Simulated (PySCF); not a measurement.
## Electronic structure of C$_{7}$H$_{11}$NSi$_{2}$ in real space

```xyz
21

C    -1.2648   -0.5309   -1.7265
Si   -0.1182    0.3242   -0.4767
C    -1.0257    1.0028    1.0489
Si   -1.9498   -0.3018    2.0899
C     1.1037    1.5501   -1.2478
C     2.3573    1.1011   -1.0955
C     2.5123   -0.1714   -0.4246
C     1.3758   -0.7732   -0.0161
C     1.3156   -2.0025    0.6267
N     1.2048   -3.0206    1.1529
H    -0.7282   -0.8377   -2.6190
H    -1.7101   -1.4161   -1.2839
H    -2.0696    0.1309   -2.0291
H    -1.7357    1.7586    0.7150
H    -0.3111    1.5192    1.6896
H    -2.9832   -0.9200    1.2557
H    -2.5943    0.3896    3.2115
H    -1.0110   -1.3031    2.5836
H     0.8887    2.4854   -1.7357
H     3.2372    1.6241   -1.4429
H     3.4974   -0.5914   -0.2765
```

Geometry: GFN2-xTB.

Level of theory: PBE0/pcSseg-1, SCF density, gas phase, non-relativistic (PySCF).

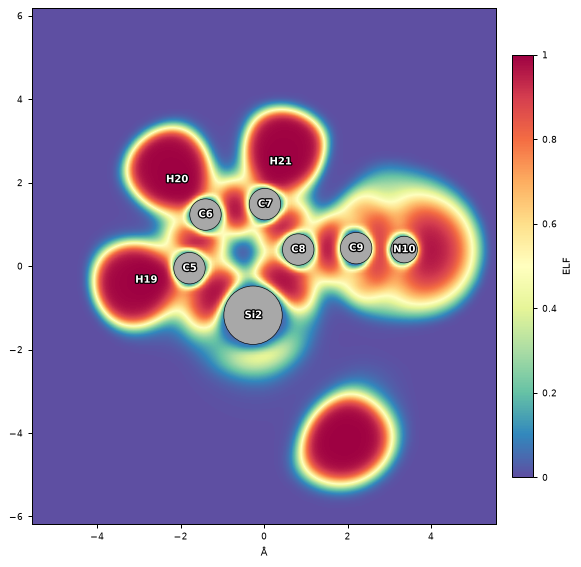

Figure 1. Electron localisation function on the plane of atoms C6, C5 and H19. Grey discs cover the atomic cores.

Describe what can be read from this map.

Answer.
- The section cuts through Si, C, N and H sites.
- C–N (1.15 Å): the ELF peaks at about 0.85 between the atoms: a short, multiple covalent bond.
- C–C (1.34 Å): the ELF peaks at about 0.95 between the atoms; a multiple bond.
- C–Si (1.89 Å): the ELF peaks at about 0.95 between the atoms (localised, covalent bonding).
- C–H (1.08 Å): the ELF climbs to about 1 towards the hydrogen, as it does in any bond to H; a covalent bond by its length.
- C–C (1.39 Å): the ELF peaks at about 0.95 between the atoms, as expected for localised, covalent bonding.
- The ELF also peaks beside N10, away from the bonds: lone-pair regions.

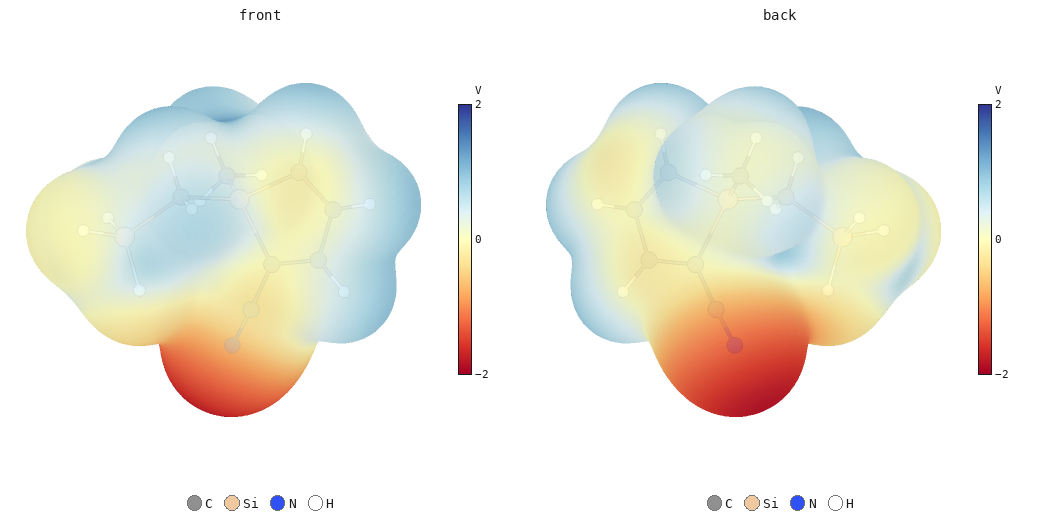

Figure 2. The electrostatic potential painted on the density surface at 0.001 e/bohr³, seen from the front and from behind; red is negative and blue positive.

Which sites attract a positive test charge, and which a negative one?

Answer. A positive charge is drawn to the negative regions and a negative charge to the positive ones. The most negative region (about −1.8 V) lies over N10, the most positive (about +1.1 V) over Si2. N10 is a likely acceptor of a hydrogen bond.

What dipole moment does the calculation give?

Answer. Its dipole moment is 4.93 D.

Timing: the PBE0/pcSseg-1 NMR shielding run behind this (21 atoms in its input) took 93 s (wall time) on one thread of Arm Neoverse V1, with a peak memory of 1.1 GiB. The host was shared with other jobs, which can slow a run.
